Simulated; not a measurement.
# RbCl (SMILES [Cl][Rb]): levels of theory compared

Wanted: a comparison of 6 runs (B3LYP/STO-3G, UB3LYP/STO-3G, UPBE0/STO-3G, revPBE/STO-3G, UMP2/STO-3G, CCSDT(Q)/STO-3G) of RbCl. 

The results are computed with an electronic-structure code.

4 further runs of the same task are left out: 4 that didn't finish.

**1. The structure to begin with**

The species is RbCl (2 atoms), meant as a singlet with charge 0. As SMILES, `[Cl][Rb]`. The Rb2–Cl1 distance was set to 4.266 Å, away from the relaxed value.

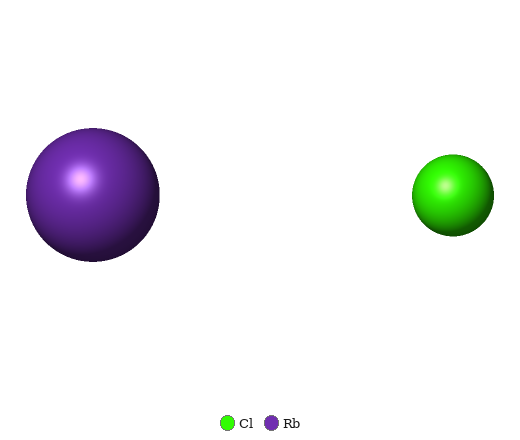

The structure, seen from a chosen angle (chlorine green, rubidium purple).

**2. A single-point energy at B3LYP/STO-3G (run 1)**

molecule.yaml reads:

```yaml
crystal:
  periodic: [false, false, false]
  atoms:
    - {symbol: Cl, position_ang: [0.000000, 0.000000, -1.486400]}
    - {symbol: Rb, position_ang: [-0.000000, -0.000000, 2.779300]}
basis:
  gaussian:
    orbitals: STO-3G
hamiltonian:
  xc: {name: B3LYP}
accuracy: high
```

The run is started by

```sh
dft run molecule.yaml --threads 1 --pin off --max-ram 3480MiB --events-out events.jsonl --progress --plain --runs-dir runs
```

Log:

```text
Warning: RAYON_NUM_THREADS=1 ignored (pool sized by the plan → 1); use --threads N
Functional definition: B3LYP
  name "B3LYP"
  parameter a0 = 0.2
  parameter ax = 0.72
  parameter ac = 0.81
  exchange = (1 - a0 - ax)*slater_x + ax*b88_x + a0*exact_x
  correlation = (1 - ac)*vwn_rpa_c + ac*lyp_c
412 factors; integrals over basis functions are off by at most 5.1e-9 eV
mean field evaluation 1: about -91545.5939 eV, gradient 8.0e0 eV
mean field evaluation 2: about -91522.3813 eV, gradient 2.3e1 eV
mean field evaluation 4: about -91542.3140 eV, gradient 2.2e1 eV
mean field evaluation 8: about -91546.3544 eV, gradient 7.8e-2 eV
mean field evaluation 16: about -91546.3577 eV, gradient 9.7e-6 eV
mean field -91546.35768676 eV, -3364.2665926386 hartree, gradient 5.8e-8 eV, S^2 0.000000; 1 other end points of the search recorded, 0 dependent functions left out
reference -91546.35771659 eV, -3364.2665937347 hartree; 27, 27 occupied and 4, 4 virtual orbitals, 412 factors
Total energy: -91546.35771659 eV, -3364.2665937347 hartree
```

Run time: 1.9 s. Hardware: 1 thread of Arm Neoverse V1, shared host; peak memory 0.11 GiB.

**3. The energy at UB3LYP/STO-3G (run 2)**

in.yaml reads:

```yaml
crystal:
  periodic: [false, false, false]
  atoms:
    - {symbol: Cl, position_ang: [0.000000, 0.000000, -1.486400]}
    - {symbol: Rb, position_ang: [-0.000000, -0.000000, 2.779300]}
basis:
  gaussian: {orbitals: STO-3G}
magnetization: {spin_polarized: true, initial_magnetization: 0}
hamiltonian: {xc: {name: B3LYP}}
accuracy: high
```

The run is started by

```sh
dft run in.yaml --threads 1 --pin off --max-ram 3480MiB --events-out events.jsonl --progress --plain --runs-dir runs
```

Log, cut to the lines that bear on the results:

```text
Warning: RAYON_NUM_THREADS=1 ignored (pool sized by the plan → 1); use --threads N
[... 7 set-up lines as earlier in the session ...]
412 factors; integrals over basis functions are off by at most 5.1e-9 eV
mean field evaluation 1: about -91545.5939 eV, gradient 5.6e0 eV
mean field evaluation 2: about -91522.3813 eV, gradient 1.6e1 eV
mean field evaluation 4: about -91542.3140 eV, gradient 1.6e1 eV
mean field evaluation 8: about -91546.3544 eV, gradient 5.5e-2 eV
mean field evaluation 16: about -91546.3577 eV, gradient 6.9e-6 eV
mean field evaluation 32: about -91546.3617 eV, gradient 2.1e-1 eV
mean field evaluation 64: about -91545.2126 eV, gradient 6.2e0 eV
mean field -91546.36576057 eV, -3364.2668893456 hartree, gradient 1.7e-8 eV, S^2 0.097433; 8 other end points of the search recorded, 0 dependent functions left out
reference -91546.36579040 eV, -3364.2668904419 hartree; 27, 27 occupied and 4, 4 virtual orbitals, 412 factors
Total energy: -91546.36579040 eV, -3364.2668904419 hartree
```

It took 11 s on 1 thread of Arm Neoverse V1, shared host; peak memory 0.17 GiB.

Run 3 isn't shown in full; the table further down has it.

**4. The energy at revPBE/STO-3G (run 4)**

run.yaml reads:

```yaml
crystal:
  periodic: [false, false, false]
  atoms:
    - {symbol: Cl, position_ang: [0.000000, 0.000000, -1.486400]}
    - {symbol: Rb, position_ang: [-0.000000, -0.000000, 2.779300]}
basis:
  gaussian: {orbitals: STO-3G}
hamiltonian: {xc: {name: revPBE}}
magnetization: {spin_polarized: false, initial_magnetization: 0}
accuracy: high
```

The run is started by

```sh
dft run run.yaml --threads 1 --pin off --max-ram 3480MiB --events-out events.jsonl --progress --plain --runs-dir runs
```

Log:

```text
Warning: RAYON_NUM_THREADS=1 ignored (pool sized by the plan → 1); use --threads N
Functional definition: revPBE
  name "revPBE"
  parameter kappa = 1.245
  parameter beta = 0.06672455060314922
  exchange = pbe_x(kappa = kappa, mu = beta*pi^2/3)
  correlation = pbe_c(beta = beta)
412 factors; integrals over basis functions are off by at most 5.1e-9 eV
mean field evaluation 1: about -91536.1862 eV, gradient 9.0e0 eV
mean field evaluation 2: about -91511.3975 eV, gradient 3.0e1 eV
mean field evaluation 4: about -91513.6177 eV, gradient 1.9e1 eV
mean field evaluation 8: about -91536.6737 eV, gradient 3.1e0 eV
mean field evaluation 16: about -91537.2080 eV, gradient 2.4e-8 eV
mean field -91537.20801668 eV, -3363.9303484648 hartree, gradient 4.0e-8 eV, S^2 0.000000; 1 other end points of the search recorded, 0 dependent functions left out
reference -91537.20801927 eV, -3363.9303485600 hartree; 27, 27 occupied and 4, 4 virtual orbitals, 412 factors
Total energy: -91537.20801927 eV, -3363.9303485600 hartree
```

Run time: 1.9 s. Hardware: 1 thread of Arm Neoverse V1, shared host; peak memory 0.11 GiB.

Run 5 isn't shown in full; the table further down has it.

**5. A single-point energy at CCSDT(Q)/STO-3G (run 6)**

molecule.yaml: that of step 2 with these lines changed.

```diff
@@ -8,4 +8,7 @@
     orbitals: STO-3G
-hamiltonian:
-  xc: {name: B3LYP}
+scf:
+  omitted_lower_state_checks: [cluster_reference, increment]
+correlation:
+  method: ccsdt_q
+  frozen_orbitals: {Cl: 5, Rb: 14}
 accuracy: high
```

The run is started by

```sh
dft run molecule.yaml --threads 1 --pin off --max-ram 3480MiB --events-out events.jsonl --progress --plain --runs-dir runs
```

Log, cut to the lines that bear on the results:

```text
Warning: RAYON_NUM_THREADS=1 ignored (pool sized by the plan → 1); use --threads N
Functional definition: HF
  name "HF"
[...]
412 factors; integrals over basis functions are off by at most 5.1e-9 eV
[...]
mean field -91491.63833662 eV, -3362.2556936109 hartree, gradient 3.3e-8 eV, S^2 0.000000; 0 other end points of the search recorded, 0 dependent functions left out
19 core orbitals not correlated: weight in the atoms' cores, before any rotation towards them, 1.000 or more for the frozen orbitals, at most 0.000 for the correlated occupied ones
reference -91491.63833662 eV, -3362.2556936109 hartree; 8, 8 occupied and 4, 4 virtual orbitals, 412 factors
second order -0.43909510 eV of doubles, -0.00000000 eV of singles
cycle   1  -0.49701285 eV  change   -5.8e-2 eV  update   1.9e-2
[...]
cycle  27  -0.52086480 eV  change   8.3e-11 eV  update   1.9e-9
perturbative correction 0.00053219 eV, 0.0000195578 hartree
Total energy: -91492.15866922 eV, -3362.2748154815 hartree
Checks for a lower state left out: cluster_reference, increment
```

Run time: 0.87 s. Hardware: 1 thread of Arm Neoverse V1, shared host; peak memory 0.091 GiB.

**6. Overview of the runs**

```tsv
run	level	frozen core orbitals	energy (Eh)	wall time
1	B3LYP/STO-3G	–	-3364.266594	1.9 s
2	UB3LYP/STO-3G	–	-3364.266890	11 s
3	UPBE0/STO-3G	–	-3363.896442	7.5 s
4	revPBE/STO-3G	–	-3363.930349	1.9 s
5	UMP2/STO-3G	19	-3362.271830	0.34 s
6	CCSDT(Q)/STO-3G	19	-3362.274815	0.87 s
```

**7. Summary of results**

| quantity | value |
| --- | --- |
| run 6: total energy | -3362.27482 Eh |
| run 6: correlation energy (19 core orbitals frozen) | -19.1 mEh |
| run 6: T1 diagnostic | 0.003 |

In words: Totals of different functionals can't be ranked against each other. In runs 1, 2, 3, 4, 5, 6 the basis is minimal, so the values are rough. In runs 1, 2, 3, 4, 5, 6 relativity is left out where basis or elements ask for it. All runs together took 24 s, the longest 11 s.
